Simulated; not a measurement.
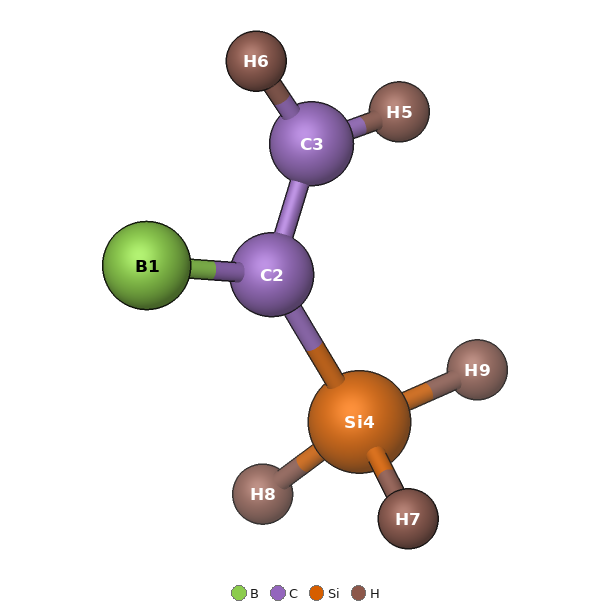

Atoms carry their numbers in the input. The geometry was computed by an optimisation with PBE0-D4/def2-TZVP. No frequency run is at hand to confirm it as a minimum.

Give these bond angles: B1–C2–C3, B1–C2–Si4, C3–C2–Si4, C2–C3–H5, C2–C3–H6, C2–Si4–H7, C2–Si4–H9.

```csv
angle,degrees
B1–C2–C3,103.5
B1–C2–Si4,132.4
C3–C2–Si4,124.2
C2–C3–H5,123.6
C2–C3–H6,121.1
C2–Si4–H7,109.7
C2–Si4–H9,108.8
```

Run time: the PBE0-D4/def2-TZVP relaxation behind this (9 atoms in its input) took 2.2 min (wall time) on 2 threads of Arm Neoverse V1. The host was shared with other jobs. The program was a development build.
